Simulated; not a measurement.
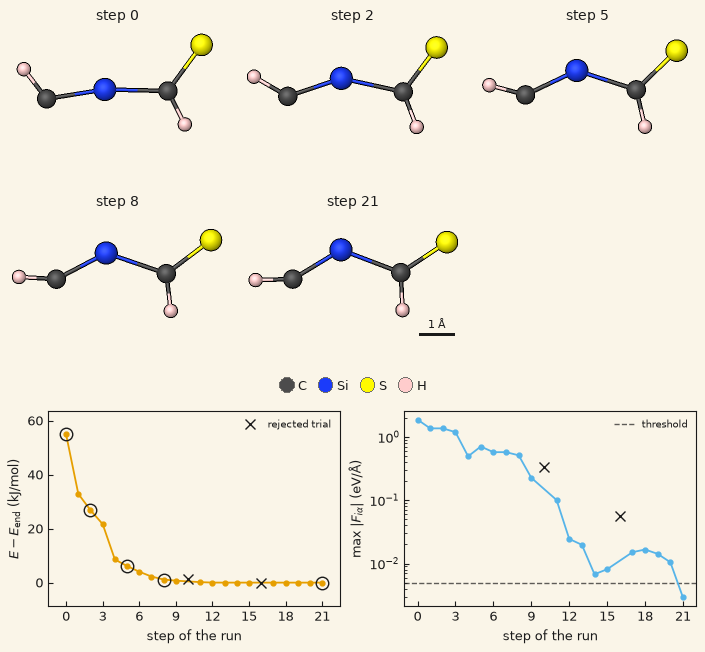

Frames of a relaxation of C2H2SSi, marked on the history of the run. The picture is a ball-and-stick view, seen face on.

Computed with RKS PBE0-D4/def2-TZVP. (force threshold 0.005 eV/Å; at most 200 steps)

Question: Describe the path.

Answer: The atom that moves furthest after the best rigid fit is the Si atom (0.75 Å). Largest moves by element: Si 0.75 Å, H 0.73 Å, S 0.44 Å, C 0.36 Å. Near-neighbour distances that change, for instance: C–Si 1.715 → 1.641 Å, C–S 1.659 → 1.609 Å, C–Si 1.836 → 1.864 Å, C–H 1.087 → 1.079 Å. Among the angles between lasting bonds that change: C–Si–C 169.5° → 127.9°, Si–C–H 118.4° → 150.2°, Si–C–H 118.1° → 113.4°. Over 19 accepted moves (21 points after the start) the energy falls by 54.9 kJ/mol. The largest force component goes from 1.9 to 0.0029 eV/Å. The line search rejected the trial steps at points 10, 16 of the run, counted from 0. The run took 61 s on 2 threads of Arm Neoverse V2 (shared host). From step 0 to 2: the Si atom moves most (0.33 Å), energy −28.1 kJ/mol. From step 2 to 5: an H atom moves most (0.24 Å), energy −20.7 kJ/mol. From step 5 to 8: an H atom moves most (0.17 Å), energy −5.01 kJ/mol. From step 8 to 21: H atoms move most (0.10 Å), energy −1.14 kJ/mol.

| step | E − E(0), kJ/mol | largest force component, eV/Å | note |
| --- | --- | --- | --- |
| 0 | 0.00 | 1.8821 |  |
| 1 | -21.98 | 1.3692 |  |
| 2 | -28.06 | 1.3699 |  |
| 3 | -33.21 | 1.1931 |  |
| 4 | -46.31 | 0.4947 |  |
| 5 | -48.73 | 0.7076 |  |
| 6 | -50.84 | 0.5758 |  |
| 7 | -52.63 | 0.5762 |  |
| 8 | -53.74 | 0.5137 |  |
| 9 | -54.15 | 0.2265 |  |
| 10 | -53.62 | 0.3337 | rejected |
| 11 | -54.70 | 0.1009 |  |
| 12 | -54.86 | 0.0245 |  |
| 13 | -54.87 | 0.0198 |  |
| 14 | -54.87 | 0.0068 |  |
| 15 | -54.88 | 0.0081 |  |
| 16 | -54.87 | 0.0561 | rejected |
| 17 | -54.88 | 0.0151 |  |
| 18 | -54.88 | 0.0166 |  |
| 19 | -54.88 | 0.0142 |  |
| 20 | -54.88 | 0.0105 |  |
| 21 | -54.88 | 0.0029 |  |
